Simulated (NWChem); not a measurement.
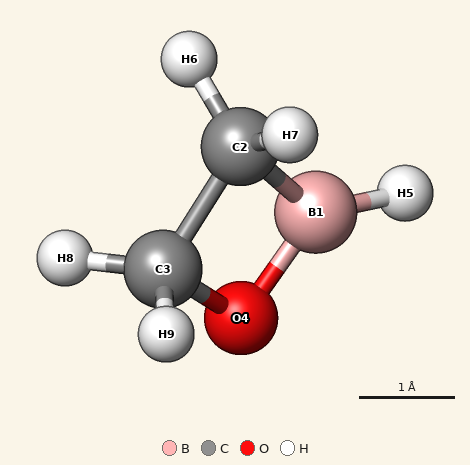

Fig. 1: The input geometry (ball-and-stick view, seen at a tilt; atoms are numbered from 1 in the order of the input). Bond lengths as drawn: B–C 1.58 Å, B–H 1.19 Å, B–O 1.36 Å, C–C 1.53 Å, C–H 1.09 Å and C–O 1.45 Å.

Energy and gradient calculation, with input and output: C$_{2}$H$_{5}$BO

C$_{2}$H$_{5}$BO, SMILES B1CCO1, computed with B3LYP/6-31G*, RKS (NWChem 7.3.0).

The geometry comes from this level: PBE0-D4/def2-TZVP.

**Input**
```python
from ase.io import read
from ase.calculators.nwchem import NWChem

mol = read('input.xyz')

calc = NWChem(
    label='input',
    theory='dft',
    memory='2200 mb',
    basis='6-31G*',
    dft={'xc': 'b3lyp', 'mult': '1', 'grid': 'xfine', 'convergence': 'energy 1e-08', 'iterations': '100', 'mulliken': None},
)
mol.calc = calc

forces = mol.get_forces()
print("Total energy (eV):", round(mol.get_potential_energy(), 6))
print("forces (eV/A):")
for s, f in zip(mol.symbols, forces):
    print(f"{s:2s} {f[0]:10.5f} {f[1]:10.5f} {f[2]:10.5f}")
print("dipole (e A):", mol.get_dipole_moment().round(4))
```

**File input.xyz**
```
9
C2H5BO
B     -0.402600     0.301700    -1.082000
C      0.506000     0.617000     0.171000
C     -0.098600    -0.719600     0.617700
O     -0.884800    -0.878500    -0.596200
H     -0.697000     0.772800    -2.139500
H      0.236300     1.479000     0.782200
H      1.586200     0.614100     0.021000
H     -0.757600    -0.681300     1.487200
H      0.600600    -1.551500     0.721500
```

**File input.nwi**
```
title "input"

permanent_dir input

scratch_dir input

start input

geometry units angstrom nocenter noautosym noautoz
  B  -4.0260000000000001e-01 3.0170000000000002e-01 -1.0820000000000001e+00
  C  5.0600000000000001e-01 6.1699999999999999e-01 1.7100000000000001e-01
  C  -9.8599999999999993e-02 -7.1960000000000002e-01 6.1770000000000003e-01
  O  -8.8480000000000003e-01 -8.7849999999999995e-01 -5.9619999999999995e-01
  H  -6.9699999999999995e-01 7.7280000000000004e-01 -2.1395000000000000e+00
  H  2.3630000000000001e-01 1.4790000000000001e+00 7.8220000000000001e-01
  H  1.5862000000000001e+00 6.1409999999999998e-01 2.1000000000000001e-02
  H  -7.5760000000000005e-01 -6.8130000000000002e-01 1.4872000000000001e+00
  H  6.0060000000000002e-01 -1.5515000000000001e+00 7.2150000000000003e-01
end

memory 2200 mb

basis noprint
   * library 6-31G*
end

dft
  xc b3lyp
  mult 1
  grid xfine
  convergence energy 1e-08
  iterations 100
  mulliken
end

task dft gradient
```

Run on 1 thread of Intel Xeon (Granite Rapids), 32 GiB of memory available, shared host.

Run as:
```bash
export ASE_NWCHEM_COMMAND="nwchem PREFIX.nwi > PREFIX.nwo"
python run.py
```

**Log**
```
Total energy (eV): -4879.144699
forces (eV/A):
B    -0.06309    0.17340   -0.31023
C     0.16440    0.25942   -0.00108
C     0.09318   -0.16352    0.35173
O    -0.29743   -0.23649   -0.25834
H    -0.01244   -0.01352   -0.00638
H    -0.01260    0.10104    0.08906
H     0.13498    0.00607    0.00591
H    -0.05996   -0.02664    0.09636
H     0.05291   -0.09981    0.03291
dipole (e A): [0.2188 0.0975 0.2773]
```

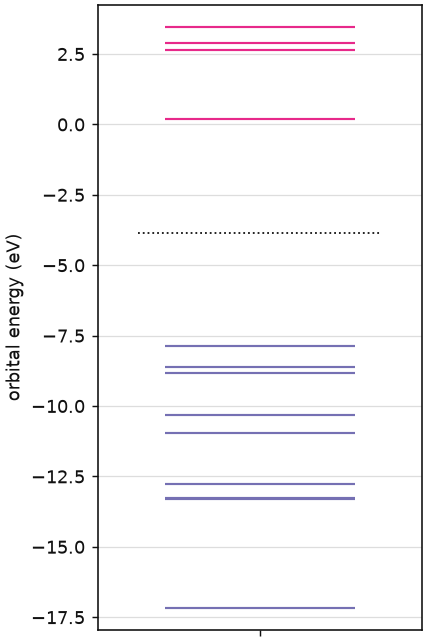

Fig. 2: Orbital energies near the frontier; the dotted line parts filled from empty levels, and levels within 0.02 eV of each other stand side by side. Highest filled −7.87 eV, lowest empty 0.18 eV, 8.05 eV apart.

**Key numbers**

| quantity | value |
| --- | --- |
| outcome | converged |
| total energy | −179.305262 hartree |
| basis functions | 70 |
| largest force | 0.459 eV/Å |
| HOMO | −7.87 eV |
| LUMO | 0.18 eV |
| dipole moment | 1.76 D |
| wall time | 27 s |
| peak memory | 0.14 GiB |
